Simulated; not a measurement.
**C2, C3: relaxing the atoms and harmonic vibrations**

Aim: for C2, C3, 12 runs in a chain (relaxing the atoms and harmonic vibrations).

Computed with an electronic-structure code (CCSD(T) on Hartree-Fock, Gaussian basis cc-pVTZ, and further levels as typed in the inputs, unless a step's input says otherwise).

2 further runs of the same task are left out: 2 for a known fault of the program.

### Step 1. The starting structure

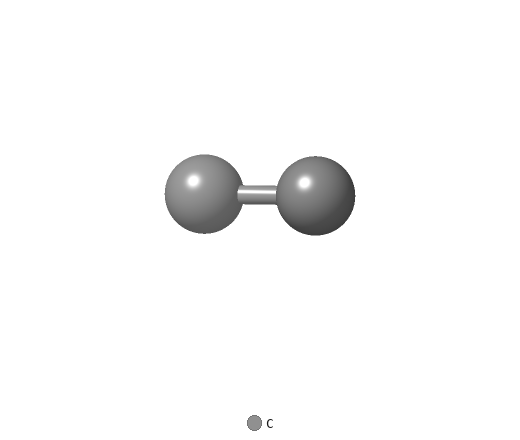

The starting structure, seen from a chosen angle (carbon grey).

Structure file:

```xyz
2

C     0.0000    0.0000   -0.6215
C     0.0000    0.0000    0.6215
```

### Step 2. Relaxing the atoms: C2

Contents of input.yaml:

```yaml
relax:
  f_tol: 0.001
  max_steps: 200
crystal:
  periodic: [false, false, false]
  atoms:
    - { symbol: C, position_ang: [0.0, 0.0, -0.6215] }
    - { symbol: C, position_ang: [0.0, 0.0, 0.6215] }
basis:
  gaussian:
    orbitals: cc-pVTZ
    occupation:
      up: { Ag: 2, B1u: 2, B2u: 1, B3u: 1 }
      down: { Ag: 2, B1u: 2, B2u: 1, B3u: 1 }
hamiltonian:
  xc: hf
correlation:
  method: ccsd_t
scf:
  omitted_lower_state_checks: [cluster_reference, increment]
output:
  orbitals: {}
```

Command:

```console
$ dft run input.yaml --threads 4 --pin off --max-ram 12288MiB --backend cpu --events-out ev --progress --plain --runs-dir out
```

Output, shortened:

```text
Warning: RAYON_NUM_THREADS=4 ignored (pool sized by the plan → 4); use --threads N
[...]
Functional definition: HF
[...]
356 factors; integrals over basis functions are off by at most 9.1e-4 eV
[...]
mean field -2051.77780630 eV, -75.4014436366 hartree, gradient 2.4e-6 eV, S^2 0.000000; 0 other end points of the search recorded, 0 dependent functions left out; unrestricted orbitals would lower it
2 core orbitals not correlated: weight in the atoms' cores, before any rotation towards them, 1.000 or more for the frozen orbitals, at most 0.000 for the correlated occupied ones
reference -2051.77780630 eV, -75.4014436366 hartree; 4, 4 occupied and 54, 54 virtual orbitals, 356 factors
second order -9.66386849 eV of doubles, -0.00000000 eV of singles
cycle   1  -8.31229498 eV  change     1.1e0 eV  update   1.7e-1
[...]
perturbative correction -0.91223205 eV, -0.0335239094 hartree
WARN: these amplitudes may be one of several solutions (largest doubles amplitude 0.29, level shift 0.60 eV)
[...]
relax step   1: F+E_penalty+E_count = -2062.16265169 eV  Δ(F+E_penalty+E_count) = +0.000e0 eV  max|allowed force component| = 5.939e-1 eV/Å  Δτ_max = 0.0000 Å  (28 SCF iters, accepted)
[...]
relax step   3: F+E_penalty+E_count = -2062.16491493 eV  Δ(F+E_penalty+E_count) = -6.082e-5 eV  max|allowed force component| = 1.690e-3 eV/Å  Δτ_max = 0.0007 Å  (20 SCF iters, accepted)
[...]
relax step   4: F+E_penalty+E_count = -2062.16491373 eV  Δ(F+E_penalty+E_count) = +1.198e-6 eV  max|allowed force component| = 4.309e-6 eV/Å  Δτ_max = 0.0000 Å  (14 SCF iters, accepted)
[...]
358 factors; integrals over basis functions are off by at most 8.9e-4 eV
[...]
mean field -2051.77420172 eV, -75.4013111705 hartree, gradient 3.5e-6 eV, S^2 0.000000; 1 other end points of the search recorded, 0 dependent functions left out; unrestricted orbitals would lower it
2 core orbitals not correlated: weight in the atoms' cores, before any rotation towards them, 1.000 or more for the frozen orbitals, at most 0.000 for the correlated occupied ones
reference -2051.77420172 eV, -75.4013111705 hartree; 4, 4 occupied and 54, 54 virtual orbitals, 358 factors
second order -9.67543448 eV of doubles, -0.00000000 eV of singles
[...]
cycle  11  -9.47624198 eV  change   -8.5e-7 eV  update   7.5e-6
[...]
perturbative correction -0.91447004 eV, -0.0336061540 hartree
[...]
Total energy: -2062.16491373 eV, -75.7831627940 hartree
Atom 0 at    -0.000000    -0.000000    -0.625356 Å, force    -0.000000    -0.000000    -0.000004 eV/Å
Atom 1 at     0.000000     0.000000     0.625356 Å, force    -0.000000     0.000000     0.000004 eV/Å
Dipole moment:    -0.000000    -0.000000     0.000000 e Å
Checks for a lower state left out: cluster_reference, increment
```

Run time: 5.1 s. Hardware: 4 threads of Arm Neoverse N1, shared host; peak memory 0.17 GiB.

Step by step:

```csv
step,E - E(step 1) (eV),largest force component (eV/Å)
1,0.0000,0.5939
2,-0.0022,0.1035
3,-0.0023,0.0017
4,-0.0023,0.0000
```

Step 1 is the start.

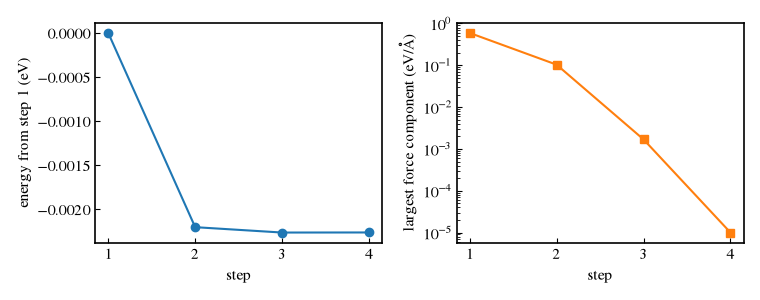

Energy and largest force along the relaxation.

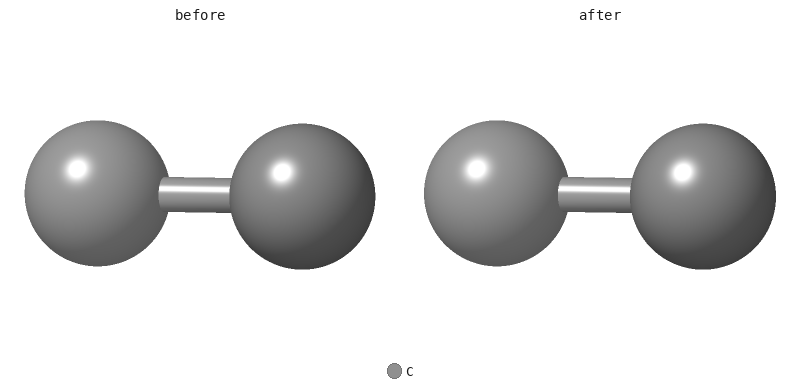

The structure before (left) and after (right) the relaxation, drawn at the same scale. The change is too small to see at this scale.

Before: Bond lengths: C1–C2 1.243 Å.

After: Bond lengths: C1–C2 1.251 Å.

### Step 3. Relaxing the atoms: CCSD(T) on Hartree-Fock, Gaussian basis cc-pVQZ

It takes the final geometry of step 2.

Contents of input.yaml:

```yaml
relax:
  f_tol: 0.001
  max_steps: 200
crystal:
  periodic: [false, false, false]
  atoms:
    - { symbol: C, position_ang: [0.0, 0.0, -0.62535598] }
    - { symbol: C, position_ang: [0.0, 0.0, 0.62535598] }
basis:
  gaussian:
    orbitals: cc-pVQZ
    occupation:
      up: { Ag: 2, B1u: 2, B2u: 1, B3u: 1 }
      down: { Ag: 2, B1u: 2, B2u: 1, B3u: 1 }
hamiltonian:
  xc: hf
correlation:
  method: ccsd_t
scf:
  omitted_lower_state_checks: [cluster_reference, increment]
```

Command:

```console
$ dft run input.yaml --threads 4 --pin off --max-ram 12288MiB --backend cpu --events-out ev --progress --plain --runs-dir out
```

Output, shortened:

```text
Warning: RAYON_NUM_THREADS=4 ignored (pool sized by the plan → 4); use --threads N
[...]
[... 1 set-up line as earlier in the session ...]
[...]
660 factors; integrals over basis functions are off by at most 8.4e-4 eV
[...]
mean field -2051.89046888 eV, -75.4055839101 hartree, gradient 1.1e-6 eV, S^2 0.000000; 0 other end points of the search recorded, 0 dependent functions left out; unrestricted orbitals would lower it
2 core orbitals not correlated: weight in the atoms' cores, before any rotation towards them, 1.000 or more for the frozen orbitals, at most 0.000 for the correlated occupied ones
reference -2051.89046888 eV, -75.4055839101 hartree; 4, 4 occupied and 104, 104 virtual orbitals, 660 factors
second order -10.11907003 eV of doubles, -0.00000000 eV of singles
cycle   1  -8.57098450 eV  change     1.4e0 eV  update   1.8e-1
[...]
perturbative correction -0.95777086 eV, -0.0351974299 hartree
[...]
WARN: these amplitudes may be one of several solutions (largest doubles amplitude 0.28, level shift 0.33 eV)
[...]
660 factors; integrals over basis functions are off by at most 8.4e-4 eV
mean field -2051.89406645 eV, -75.4057161182 hartree, gradient 7.0e-7 eV, S^2 0.000000; 1 other end points of the search recorded, 0 dependent functions left out; unrestricted orbitals would lower it
2 core orbitals not correlated: weight in the atoms' cores, before any rotation towards them, 1.000 or more for the frozen orbitals, at most 0.000 for the correlated occupied ones
reference -2051.89406645 eV, -75.4057161182 hartree; 4, 4 occupied and 104, 104 virtual orbitals, 660 factors
second order -10.11253084 eV of doubles, -0.00000000 eV of singles
[...]
cycle  12  -9.79502875 eV  change   -4.0e-6 eV  update   2.1e-6
[...]
perturbative correction -0.95634082 eV, -0.0351448769 hartree
[...]
Total energy: -2062.64543601 eV, -75.8008216622 hartree
Atom 0 at    -0.000000     0.000000    -0.622877 Å, force    -0.000000     0.000000    -0.000753 eV/Å
Atom 1 at     0.000000    -0.000000     0.622877 Å, force     0.000000    -0.000000     0.000753 eV/Å
Dipole moment:     0.000000    -0.000000     0.000000 e Å
Checks for a lower state left out: cluster_reference, increment
```

Wall time 30 s (4 threads of Arm Neoverse N1, shared host); peak memory 0.74 GiB.

Relaxation path:

```
step  E - E(step 1) (eV)  largest force component (eV/Å)
   1              0.0000                          0.3704
   2             -0.0009                          0.0696
   3             -0.0009                          0.0008
```

Step 1 is the start.

Before: Bond lengths: C1–C2 1.251 Å.

After: Bond lengths: C1–C2 1.246 Å.

### Step 4. Relaxing the atoms: C3, CCSD(T) on Hartree-Fock, Gaussian basis cc-pVTZ

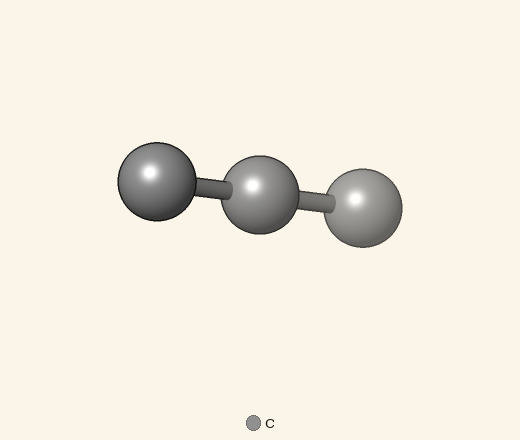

The structure of this step (carbon grey).

Contents of input.yaml:

```yaml
relax:
  f_tol: 0.001
  max_steps: 200
crystal:
  periodic: [false, false, false]
  atoms:
    - { symbol: C, position_ang: [0.0, 0.0, -1.295] }
    - { symbol: C, position_ang: [0.0, 0.0, 0.0] }
    - { symbol: C, position_ang: [0.0, 0.0, 1.295] }
basis:
  gaussian: { orbitals: cc-pVTZ }
hamiltonian:
  xc: hf
correlation:
  method: ccsd_t
scf:
  omitted_lower_state_checks: [cluster_reference, increment]
```

Command:

```console
$ dft run input.yaml --threads 4 --pin off --max-ram 12288MiB --backend cpu --events-out ev --progress --plain --runs-dir out
```

Output, shortened:

```text
Warning: RAYON_NUM_THREADS=4 ignored (pool sized by the plan → 4); use --threads N
[...]
[... 1 set-up line as earlier in the session ...]
[...]
614 factors; integrals over basis functions are off by at most 3.2e-4 eV
[...]
mean field -3085.46769244 eV, -113.3888462920 hartree, gradient 4.5e-7 eV, S^2 0.000000; 0 other end points of the search recorded, 0 dependent functions left out; unrestricted orbitals would lower it
3 core orbitals not correlated: weight in the atoms' cores, before any rotation towards them, 1.000 or more for the frozen orbitals, at most 0.000 for the correlated occupied ones
reference -3085.46769244 eV, -113.3888462920 hartree; 6, 6 occupied and 81, 81 virtual orbitals, 614 factors
second order -10.88037478 eV of doubles, -0.00000000 eV of singles
cycle   1  -10.51884959 eV  change    3.6e-1 eV  update   1.4e-1
[...]
perturbative correction -0.89370709 eV, -0.0328431297 hartree
[...]
3 core orbitals not correlated: weight in the atoms' cores, before any rotation towards them, 1.000 or more for the frozen orbitals, at most 0.000 for the correlated occupied ones
reference -3085.43992283 eV, -113.3878257777 hartree; 6, 6 occupied and 81, 81 virtual orbitals, 614 factors
second order -10.90905362 eV of doubles, -0.00000000 eV of singles
[...]
cycle  12  -11.20862618 eV  change    2.5e-6 eV  update   1.1e-6
[...]
perturbative correction -0.90431035 eV, -0.0332327925 hartree
[...]
Total energy: -3097.55285936 eV, -113.8329679849 hartree
Atom 0 at    -0.000000     0.000000    -1.302088 Å, force    -0.000000    -0.000000     0.000000 eV/Å
Atom 1 at     0.000000    -0.000000    -0.000000 Å, force     0.000000     0.000000    -0.000000 eV/Å
Atom 2 at     0.000000     0.000000     1.302088 Å, force    -0.000000    -0.000000    -0.000000 eV/Å
Dipole moment:    -0.000000    -0.000000     0.000000 e Å
Checks for a lower state left out: cluster_reference, increment
```

Run time: 37 s. Hardware: 4 threads of Arm Neoverse N1, shared host; peak memory 0.44 GiB.

Relaxation path:

| step | energy from step 1 (eV) | largest force component (eV/Å) |
| --- | --- | --- |
| 1 | 0.0000 | 0.4568 |
| 2 | -0.0031 | 0.1013 |
| 3 | -0.0032 | 0.0014 |
| 4 | -0.0032 | 0.0011 |
| 5 | -0.0032 | 0.0000 |

Step 1 is the start.

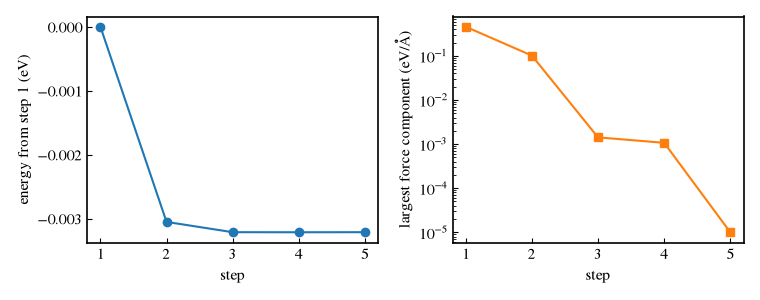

Energy and largest force along the relaxation.

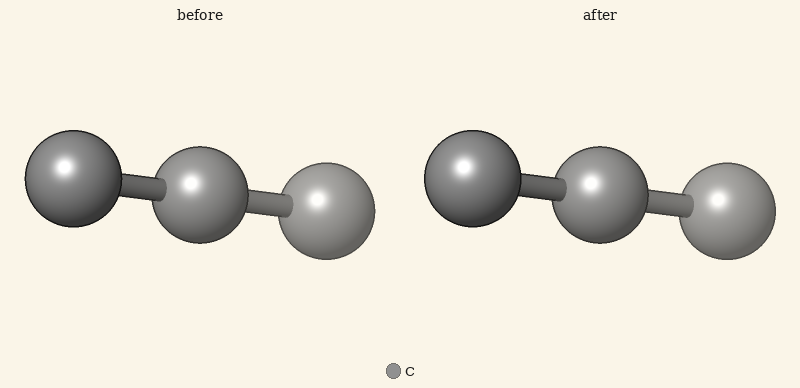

Before and after, at one scale. The change is too small to see at this scale.

Before: Bond lengths: C1–C2 1.295 Å, C2–C3 1.295 Å. Angles: C1–C2–C3 180.0°.

After: Bond lengths: C1–C2 1.302 Å, C2–C3 1.302 Å. Angles: C1–C2–C3 180.0°.

### Step 5. Harmonic vibrations

It takes the final geometry of step 4.

Contents of input.yaml:

```yaml
crystal:
  periodic: [false, false, false]
  atoms:
    - { symbol: C, position_ang: [0.0, 0.0, -1.30208848] }
    - { symbol: C, position_ang: [0.0, 0.0, 0.0] }
    - { symbol: C, position_ang: [0.0, 0.0, 1.30208848] }
basis:
  gaussian: { orbitals: cc-pVTZ }
hamiltonian:
  xc: hf
correlation:
  method: ccsd_t
scf:
  omitted_lower_state_checks: [cluster_reference, increment]
phonons: {}
```

Command:

```console
$ dft run input.yaml --threads 4 --pin off --max-ram 12288MiB --backend cpu --events-out ev --progress --plain --runs-dir out
```

Output, shortened:

```text
Warning: RAYON_NUM_THREADS=4 ignored (pool sized by the plan → 4); use --threads N
[...]
[... 1 set-up line as earlier in the session ...]
[...]
618 factors; integrals over basis functions are off by at most 2.9e-4 eV
[...]
mean field -3085.43992371 eV, -113.3878258099 hartree, gradient 4.8e-7 eV, S^2 0.000000; 0 other end points of the search recorded, 0 dependent functions left out; unrestricted orbitals would lower it
3 core orbitals not correlated: weight in the atoms' cores, before any rotation towards them, 1.000 or more for the frozen orbitals, at most 0.000 for the correlated occupied ones
reference -3085.43992371 eV, -113.3878258099 hartree; 6, 6 occupied and 81, 81 virtual orbitals, 618 factors
second order -10.90905383 eV of doubles, -0.00000000 eV of singles
cycle   1  -10.52881263 eV  change    3.8e-1 eV  update   1.4e-1
[...]
perturbative correction -0.90431031 eV, -0.0332327909 hartree
[...]
3 core orbitals not correlated: weight in the atoms' cores, before any rotation towards them, 1.000 or more for the frozen orbitals, at most 0.000 for the correlated occupied ones
reference -3085.44522111 eV, -113.3880204858 hartree; 6, 6 occupied and 81, 81 virtual orbitals, 618 factors
second order -10.90395383 eV of doubles, -0.00000000 eV of singles
[...]
perturbative correction -0.90242781 eV, -0.0331636104 hartree
[...]
618 factors; integrals over basis functions are off by at most 2.9e-4 eV
mean field -3085.43421387 eV, -113.3876159773 hartree, gradient 1.8e-6 eV, S^2 0.000000; 0 other end points of the search recorded, 0 dependent functions left out; unrestricted orbitals would lower it
3 core orbitals not correlated: weight in the atoms' cores, before any rotation towards them, 1.000 or more for the frozen orbitals, at most 0.000 for the correlated occupied ones
reference -3085.43421387 eV, -113.3876159773 hartree; 6, 6 occupied and 81, 81 virtual orbitals, 618 factors
second order -10.91416299 eV of doubles, -0.00000000 eV of singles
[...]
cycle   6  -11.21213351 eV  change    1.5e-4 eV  update   4.1e-4
```

### Step 6. The log goes on: C3-vib

Output, continued, shortened:

```text
cycle   7  -11.21215725 eV  change   -2.4e-5 eV  update   1.8e-4
[...]
perturbative correction -0.90620004 eV, -0.0333022372 hartree
[...]
618 factors; integrals over basis functions are off by at most 2.9e-4 eV
mean field -3085.43991275 eV, -113.3878254074 hartree, gradient 1.7e-6 eV, S^2 0.000000; 0 other end points of the search recorded, 0 dependent functions left out; unrestricted orbitals would lower it
3 core orbitals not correlated: weight in the atoms' cores, before any rotation towards them, 1.000 or more for the frozen orbitals, at most 0.000 for the correlated occupied ones
reference -3085.43991275 eV, -113.3878254074 hartree; 6, 6 occupied and 81, 81 virtual orbitals, 618 factors
second order -10.90906132 eV of doubles, -0.00000000 eV of singles
[...]
perturbative correction -0.90431471 eV, -0.0332329528 hartree
[...]
3 core orbitals not correlated: weight in the atoms' cores, before any rotation towards them, 1.000 or more for the frozen orbitals, at most 0.000 for the correlated occupied ones
reference -3085.43952176 eV, -113.3878110387 hartree; 6, 6 occupied and 81, 81 virtual orbitals, 618 factors
second order -10.90903851 eV of doubles, -0.00000000 eV of singles
[...]
cycle  12  -11.20861804 eV  change    6.0e-8 eV  update   1.6e-6
[...]
perturbative correction -0.90431321 eV, -0.0332328976 hartree
[...]
Total energy: -3097.55285727 eV, -113.8329679080 hartree
Atom 0 at     0.000000     0.000000    -1.302088 Å, force    -0.000000    -0.000000     0.000004 eV/Å
Atom 1 at     0.000000     0.000000     0.000000 Å, force     0.000000     0.000000    -0.000000 eV/Å
Atom 2 at     0.000000     0.000000     1.302088 Å, force    -0.000000    -0.000000    -0.000004 eV/Å
Dipole moment:    -0.000000    -0.000000     0.000000 e Å
Vibrations: 80.25 80.27 1194.92 2095.26 cm⁻¹, zero-point energy 0.213916 eV
Checks for a lower state left out: cluster_reference, increment
```

Wall time 80 s (4 threads of Arm Neoverse N1, shared host); peak memory 0.44 GiB.

Harmonic frequencies from the force constants, with rigid motions projected out (i: imaginary):

| mode | cm⁻¹ |
| --- | --- |
| 1 | 80 |
| 2 | 80 |
| 3 | 1195 |
| 4 | 2096 |

### Step 7. Relaxing the atoms: CCSD(T) on Hartree-Fock, Gaussian basis cc-pVQZ

It takes the final geometry of step 4.

Changes to input.yaml since step 5:

```diff
@@ -1 +1,4 @@
+relax:
+  f_tol: 0.001
+  max_steps: 200
 crystal:
@@ -7,3 +10,3 @@
 basis:
-  gaussian: { orbitals: cc-pVTZ }
+  gaussian: { orbitals: cc-pVQZ }
 hamiltonian:
@@ -14,2 +17 @@
   omitted_lower_state_checks: [cluster_reference, increment]
-phonons: {}
```

Command:

```console
$ dft run input.yaml --threads 4 --pin off --max-ram 12288MiB --backend cpu --events-out ev --progress --plain --runs-dir out
```

Output, shortened:

```text
Warning: RAYON_NUM_THREADS=4 ignored (pool sized by the plan → 4); use --threads N
[...]
[... 1 set-up line as earlier in the session ...]
[...]
1095 factors; integrals over basis functions are off by at most 3.1e-4 eV
[...]
mean field -3085.60983896 eV, -113.3940700804 hartree, gradient 4.6e-7 eV, S^2 0.000000; 0 other end points of the search recorded, 0 dependent functions left out; unrestricted orbitals would lower it
3 core orbitals not correlated: weight in the atoms' cores, before any rotation towards them, 1.000 or more for the frozen orbitals, at most 0.000 for the correlated occupied ones
reference -3085.60983896 eV, -113.3940700804 hartree; 6, 6 occupied and 156, 156 virtual orbitals, 1095 factors
second order -11.58509450 eV of doubles, -0.00000000 eV of singles
cycle   1  -11.04086036 eV  change    5.4e-1 eV  update   1.4e-1
[...]
perturbative correction -0.95425537 eV, -0.0350682381 hartree
[...]
3 core orbitals not correlated: weight in the atoms' cores, before any rotation towards them, 1.000 or more for the frozen orbitals, at most 0.000 for the correlated occupied ones
reference -3085.62691148 eV, -113.3946974839 hartree; 6, 6 occupied and 156, 156 virtual orbitals, 1095 factors
second order -11.57012259 eV of doubles, -0.00000000 eV of singles
[...]
cycle  12  -11.72901063 eV  change    2.1e-6 eV  update   1.2e-6
[...]
perturbative correction -0.94827799 eV, -0.0348485735 hartree
[...]
Total energy: -3098.30420010 eV, -113.8605792477 hartree
Atom 0 at    -0.000000    -0.000000    -1.298137 Å, force     0.000000     0.000000    -0.000456 eV/Å
Atom 1 at    -0.000000     0.000000    -0.000000 Å, force    -0.000000    -0.000000    -0.000000 eV/Å
Atom 2 at     0.000000     0.000000     1.298137 Å, force     0.000000    -0.000000     0.000457 eV/Å
Dipole moment:     0.000000     0.000000     0.000000 e Å
Checks for a lower state left out: cluster_reference, increment
```

Run time: 4.1 min. Hardware: 4 threads of Arm Neoverse N1, shared host; peak memory 2.8 GiB.

The steps of the relaxation:

| step | energy from step 1 (eV) | largest force component (eV/Å) |
| --- | --- | --- |
| 1 | 0.0000 | 0.2482 |
| 2 | -0.0009 | 0.0574 |
| 3 | -0.0010 | 0.0005 |

Step 1 is the start.

Before: Bond lengths: C1–C2 1.302 Å, C2–C3 1.302 Å. Angles: C1–C2–C3 180.0°.

After: Bond lengths: C1–C2 1.298 Å, C2–C3 1.298 Å. Angles: C1–C2–C3 180.0°.

### Step 8. Relaxing the atoms: C2, CCSD(T) on unrestricted Hartree-Fock, Gaussian basis cc-pVTZ

Contents of input.yaml:

```yaml
relax:
  f_tol: 0.001
  max_steps: 200
crystal:
  periodic: [false, false, false]
  atoms:
    - { symbol: C, position_ang: [0.0, 0.0, -0.656] }
    - { symbol: C, position_ang: [0.0, 0.0, 0.656] }
magnetization:
  spin_polarized: true
  initial_magnetization: 2
basis:
  gaussian:
    orbitals: cc-pVTZ
    occupation:
      up: { Ag: 3, B1u: 2, B2u: 1, B3u: 1 }
      down: { Ag: 2, B1u: 2, B3u: 1 }
hamiltonian:
  xc: hf
correlation:
  method: ccsd_t
scf:
  omitted_lower_state_checks: [cluster_reference, increment]
output:
  orbitals: {}
```

Command:

```console
$ dft run input.yaml --threads 4 --pin off --max-ram 12288MiB --backend cpu --events-out ev --progress --plain --runs-dir out
```

Output, shortened:

```text
Warning: RAYON_NUM_THREADS=4 ignored (pool sized by the plan → 4); use --threads N
[...]
[... 1 set-up line as earlier in the session ...]
[...]
359 factors; integrals over basis functions are off by at most 7.8e-4 eV
[...]
mean field -2054.36005267 eV, -75.4963394403 hartree, gradient 5.8e-6 eV, S^2 2.017063; 0 other end points of the search recorded, 0 dependent functions left out
2 core orbitals not correlated: weight in the atoms' cores, before any rotation towards them, 1.000 or more for the frozen orbitals, at most 0.000 for the correlated occupied ones
reference -2054.36005267 eV, -75.4963394403 hartree; 5, 3 occupied and 53, 55 virtual orbitals, 359 factors
second order -6.80764276 eV of doubles, -0.00000000 eV of singles
cycle   1  -6.84463487 eV  change   -3.7e-2 eV  update   8.9e-2
[...]
perturbative correction -0.47772531 eV, -0.0175560812 hartree
[...]
359 factors; integrals over basis functions are off by at most 7.6e-4 eV
[...]
mean field -2054.34536670 eV, -75.4957997410 hartree, gradient 2.0e-6 eV, S^2 2.017230; 1 other end points of the search recorded, 0 dependent functions left out
2 core orbitals not correlated: weight in the atoms' cores, before any rotation towards them, 1.000 or more for the frozen orbitals, at most 0.000 for the correlated occupied ones
reference -2054.34536670 eV, -75.4957997410 hartree; 5, 3 occupied and 53, 55 virtual orbitals, 359 factors
second order -6.82272267 eV of doubles, -0.00000000 eV of singles
[...]
cycle  10  -7.25986741 eV  change   -2.7e-6 eV  update   3.7e-6
[...]
perturbative correction -0.48159957 eV, -0.0176984577 hartree
[...]
Total energy: -2062.08683368 eV, -75.7802934050 hartree
Atom 0 at    -0.000000    -0.000000    -0.660003 Å, force    -0.000000    -0.000000    -0.000005 eV/Å
Atom 1 at     0.000000     0.000000     0.660003 Å, force    -0.000000     0.000000     0.000005 eV/Å
Dipole moment:     0.000000    -0.000000     0.000000 e Å
Checks for a lower state left out: cluster_reference, increment
```

Wall time 14 s (4 threads of Arm Neoverse N1, shared host); peak memory 0.27 GiB.

Step by step:

| step | E - E(step 1) (eV) | largest force component (eV/Å) |
| --- | --- | --- |
| 1 | 0.0000 | 0.4822 |
| 2 | -0.0018 | 0.1103 |
| 3 | -0.0019 | 0.0018 |
| 4 | -0.0019 | 0.0000 |

Step 1 is the start.

Before: Bond lengths: C1–C2 1.312 Å.

After: Bond lengths: C1–C2 1.320 Å.

(Part 1 of 2 ends here.)
